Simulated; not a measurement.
Geometry relaxation, with input and output: SiH₃F

System: SiH₃F.
Method: RKS r2SCAN/def2-SVP.

The input holds or restrains some coordinates. It belongs to a series of runs on one base structure; here: pulled along the bonds that form and break, towards end A. Figures and captions count atoms from 1; the log counts them from 0 in places.

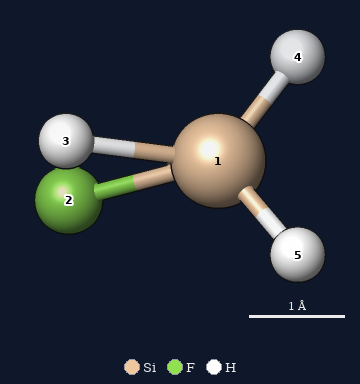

Fig. 1: The input geometry (ball-and-stick view, seen at a tilt; atoms are numbered from 1 in the order of the input).

### Results in brief

```tsv
quantity	value
outcome	converged under the restraints of the input
total energy	−10637.5390 eV
mean-field energy	−10637.5390 eV
largest force (length of the vector) at the end, held atoms and coordinates included	1.862 eV/Å
hardware	1 thread of Intel Xeon (Sapphire Rapids), 32 GiB of memory available, shared host
wall time	7.9 s
peak memory	0.13 GiB
```

### Input
```yaml
crystal:
  periodic: [false, false, false]
  atoms:
    - { symbol: Si, position_ang: [0.0, 0.0, 0.0] }
    - { symbol: F, position_ang: [0.9996, 0.0, 1.4848] }
    - { symbol: H, position_ang: [1.6189, 0.0, 0.3673] }
    - { symbol: H, position_ang: [-0.6877, 1.1914, -0.4862] }
    - { symbol: H, position_ang: [-0.6877, -1.1914, -0.4862] }
basis:
  gaussian: { orbitals: def2-SVP }
hamiltonian:
  xc: r2scan
relax:
  f_tol: 0.15
  max_steps: 25
  restrain:
    - { distance: [1, 2], at: 2.12, k: 30.0 }
    - { distance: [0, 1], at: 1.59, k: 30.0 }
    - { distance: [0, 2], at: 1.46, k: 30.0 }
```

Run as:
```bash
dft run input.yaml --threads 1 --pin off --max-ram 2048MiB --backend cpu --events-out ev --progress --plain --runs-dir out
```

### Output
```
The last accepted step is kept in [file] (removed where the run ends without a failure and the disk answers)
Engine: dft, x86_64-unknown-linux-gnu
Functional definition: r2SCAN
  parameter k0 = 0.174
  parameter k1 = 0.065
  parameter a1 = 4.9479
  exchange = r2scan_x(k0 = k0, k1 = k1, a1 = a1)
  correlation = r2scan_c
518 factors; their error is unknown
mean field evaluation 1: about -10632.2766 eV, gradient 2.8e1 eV
mean field evaluation 2: about -10623.8424 eV, gradient 7.4e1 eV
mean field evaluation 4: about -10633.6482 eV, gradient 3.4e0 eV
mean field evaluation 8: about -10633.6932 eV, gradient 1.4e-2 eV
mean field evaluation 16: about -10633.6497 eV, gradient 3.4e-5 eV
mean field -10633.64966264 eV, -390.7794173554 hartree, gradient 3.4e-5 eV, S^2 0.000000; 0 other end points of the search recorded, 0 dependent functions left out
the calculation of the forces begins
reference -10633.64967000 eV, -390.7794176258 hartree; 13, 13 occupied and 34, 34 virtual orbitals, 518 factors
relax step   1: F+E_penalty+E_count = -10633.64966264 eV  Δ(F+E_penalty+E_count) = +0.000e0 eV  max|allowed force component| = 4.092e0 eV/Å  E_restraint = 11.84361942 eV  max|allowed force component, restraints' pulls added| = 2.724e1 eV/Å  Δτ_max = 0.0000 Å  (26 SCF iters, accepted)
  distance F 1 - H 2 = 1.2776 Å
  distance Si 0 - F 1 = 1.7899 Å
  distance Si 0 - H 2 = 1.6600 Å
these checks for a lower state are left out or cut short: starts, cluster_reference, orbital_swaps, neighbouring_geometries, increment
518 factors; their error is unknown
mean field -10635.51650692 eV, -390.8480226172 hartree, gradient 1.2e-5 eV, S^2 0.000000; 0 other end points of the search recorded, 0 dependent functions left out
the calculation of the forces begins
reference -10635.51651454 eV, -390.8480228972 hartree; 13, 13 occupied and 34, 34 virtual orbitals, 518 factors
relax step   2: F+E_penalty+E_count = -10635.51650692 eV  Δ(F+E_penalty+E_count) = -1.867e0 eV  max|allowed force component| = 3.271e0 eV/Å  E_restraint = 4.17893718 eV  max|allowed force component, restraints' pulls added| = 1.635e1 eV/Å  Δτ_max = 0.1921 Å  (31 SCF iters, accepted)
  distance F 1 - H 2 = 1.6332 Å
  distance Si 0 - F 1 = 1.7719 Å
  distance Si 0 - H 2 = 1.5523 Å
these checks for a lower state are left out or cut short: starts, cluster_reference, orbital_swaps, neighbouring_geometries, increment
518 factors; their error is unknown
mean field evaluation 32: about -10636.7515 eV, gradient 2.4e-4 eV
mean field -10636.75149489 eV, -390.8934075882 hartree, gradient 1.1e-5 eV, S^2 0.000000; 0 other end points of the search recorded, 0 dependent functions left out
the calculation of the forces begins
reference -10636.75150247 eV, -390.8934078666 hartree; 13, 13 occupied and 34, 34 virtual orbitals, 518 factors
relax step   3: F+E_penalty+E_count = -10636.75149489 eV  Δ(F+E_penalty+E_count) = -1.235e0 eV  max|allowed force component| = 2.298e0 eV/Å  E_restraint = 0.55103229 eV  max|allowed force component, restraints' pulls added| = 5.592e0 eV/Å  Δτ_max = 0.1995 Å  (32 SCF iters, accepted)
  distance F 1 - H 2 = 1.9793 Å
  distance Si 0 - F 1 = 1.7094 Å
  distance Si 0 - H 2 = 1.5117 Å
these checks for a lower state are left out or cut short: starts, cluster_reference, orbital_swaps, neighbouring_geometries, increment
518 factors; their error is unknown
mean field -10637.51103776 eV, -390.9213202737 hartree, gradient 1.0e-5 eV, S^2 0.000000; 0 other end points of the search recorded, 0 dependent functions left out
the calculation of the forces begins
reference -10637.51104530 eV, -390.9213205510 hartree; 13, 13 occupied and 34, 34 virtual orbitals, 518 factors
relax step   4: F+E_penalty+E_count = -10637.51103776 eV  Δ(F+E_penalty+E_count) = -7.595e-1 eV  max|allowed force component| = 1.327e0 eV/Å  E_restraint = 0.05792654 eV  max|allowed force component, restraints' pulls added| = 1.522e0 eV/Å  Δτ_max = 0.1959 Å  (31 SCF iters, accepted)
  distance F 1 - H 2 = 2.1697 Å
  distance Si 0 - F 1 = 1.6247 Å
  distance Si 0 - H 2 = 1.4739 Å
these checks for a lower state are left out or cut short: starts, cluster_reference, orbital_swaps, neighbouring_geometries, increment
518 factors; their error is unknown
mean field -10637.53899054 eV, -390.9223475193 hartree, gradient 8.0e-6 eV, S^2 0.000000; 0 other end points of the search recorded, 0 dependent functions left out
the calculation of the forces begins
reference -10637.53899808 eV, -390.9223477966 hartree; 13, 13 occupied and 34, 34 virtual orbitals, 518 factors
relax step   5: F+E_penalty+E_count = -10637.53899054 eV  Δ(F+E_penalty+E_count) = -2.795e-2 eV  max|allowed force component| = 1.676e0 eV/Å  E_restraint = 0.04426813 eV  max|allowed force component, restraints' pulls added| = 8.996e-2 eV/Å  Δτ_max = 0.0272 Å  (26 SCF iters, accepted)
  distance F 1 - H 2 = 2.1733 Å
  distance Si 0 - F 1 = 1.5975 Å
  distance Si 0 - H 2 = 1.4527 Å
518 factors; their error is unknown
mean field evaluation 64: about -10637.5390 eV, gradient 5.4e-4 eV
```

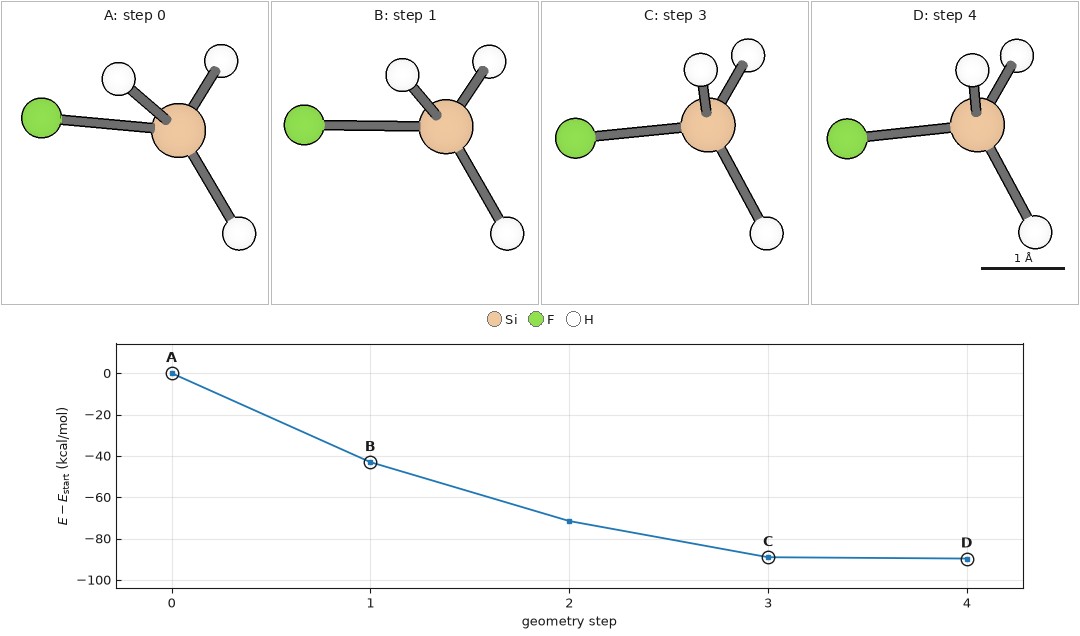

Fig. 2: Frames of the restrained relaxation (ball-and-stick view, seen at a tilt) above the curves, on which the letters mark them (the first geometry is step 0 here and step 1 in the log).

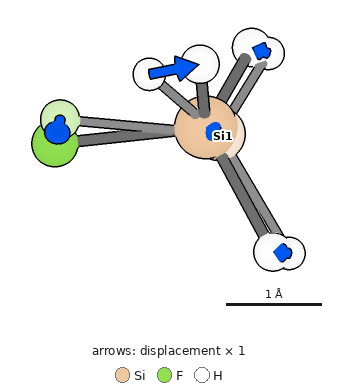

Fig. 3: Start (faint) and end (solid) with the displacements as blue arrows, at true length (ball-and-stick view, seen at a tilt). The two geometries are laid on each other by the best rigid fit. H3 moves most after the best rigid fit: 0.55 Å. By element the largest moves are H 0.55 Å, F 0.54 Å, Si 0.22 Å. Distances before and after: Si1–H3 1.660 → 1.453 Å, Si1–F2 1.790 → 1.598 Å, Si1–H4 1.459 → 1.489 Å. Among the angles that change: F2–Si1–H3 43.3° → 90.8°, F2–Si1–H4 122.7° → 112.2°, H3–Si1–H4 122.2° → 115.4°. Over 4 geometry steps the energy falls by 89.7 kcal/mol. Largest force component: 4.1 eV/Å at the start, 1.7 eV/Å at the end. (Atoms are counted from 1 in the order of the input.)

```
mean field -10637.53899054 eV, -390.9223475193 hartree, gradient 7.9e-6 eV, S^2 0.000000; 1 other end points of the search recorded, 0 dependent functions left out
the calculation of the forces begins
reference -10637.53899808 eV, -390.9223477966 hartree; 13, 13 occupied and 34, 34 virtual orbitals, 518 factors
Total energy: -10637.53899808 eV, -390.9223477966 hartree
Atom 0 at     0.200354     0.000000     0.092224 Å, force     0.221503     0.000000    -0.351254 eV/Å
Atom 1 at     0.490618    -0.000000     1.663146 Å, force    -0.810937    -0.000000     1.675586 eV/Å
Atom 2 at     1.625322    -0.000000    -0.190424 Å, force     0.578791     0.000000    -1.343469 eV/Å
Atom 3 at    -0.536597     1.218252    -0.342623 Å, force     0.005322    -0.006586     0.009568 eV/Å
Atom 4 at    -0.536597    -1.218252    -0.342623 Å, force     0.005322     0.006586     0.009568 eV/Å
Dipole moment:    -0.115706    -0.000000    -0.297268 e Å
```

### Trajectory as extended XYZ (Å, eV, eV/Å), 5 frames, from step=1 to step=5
```
5
Properties=species:S:1:pos:R:3:forces:R:3 step=1 energy=-10633.64966
Si    0.0000    0.0000    0.0000    4.0919   0.0000  -1.6483
F     0.9996    0.0000    1.4848   -2.5915   0.0000   3.9486
H     1.6189    0.0000    0.3673   -0.1730   0.0000  -3.8130
H    -0.6877    1.1914   -0.4862   -0.6637   0.6228   0.7563
H    -0.6877   -1.1914   -0.4862   -0.6637  -0.6228   0.7563
5
Properties=species:S:1:pos:R:3:forces:R:3 step=2 energy=-10635.51651
Si    0.1099    0.0000    0.0055    3.0055   0.0000   1.2695
F     0.8561    0.0000    1.6126   -3.0874   0.0000   0.9407
H     1.6517    0.0000    0.1862   -0.2879   0.0000  -3.2710
H    -0.6873    1.1869   -0.4623    0.1849  -0.0065   0.5304
H    -0.6873   -1.1869   -0.4623    0.1849   0.0065   0.5304
5
Properties=species:S:1:pos:R:3:forces:R:3 step=3 energy=-10636.75150
Si    0.1805    0.0000    0.0822    1.2641   0.0000   1.1614
F     0.7069    0.0000    1.7085   -2.2977   0.0000  -0.4952
H     1.6894    0.0000   -0.0097   -0.3841   0.0000  -2.0206
H    -0.6669    1.1759   -0.4507    0.7089  -0.3444   0.6771
H    -0.6669   -1.1759   -0.4507    0.7089   0.3444   0.6771
5
Properties=species:S:1:pos:R:3:forces:R:3 step=4 energy=-10637.51104
Si    0.1925    0.0000    0.0853    0.6160   0.0000   0.3333
F     0.5135    0.0000    1.6779   -1.0556   0.0000   0.7695
H     1.6434    0.0000   -0.1743    0.1585   0.0000  -1.3272
H    -0.5531    1.2288   -0.3546    0.1406  -0.2162   0.1122
H    -0.5531   -1.2288   -0.3546    0.1406   0.2162   0.1122
5
Properties=species:S:1:pos:R:3:forces:R:3 step=5 energy=-10637.53899
Si    0.2004    0.0000    0.0922    0.2215   0.0000  -0.3513
F     0.4906    0.0000    1.6631   -0.8109   0.0000   1.6756
H     1.6253    0.0000   -0.1904    0.5788   0.0000  -1.3435
H    -0.5366    1.2183   -0.3426    0.0053  -0.0066   0.0096
H    -0.5366   -1.2183   -0.3426    0.0053   0.0066   0.0096
```
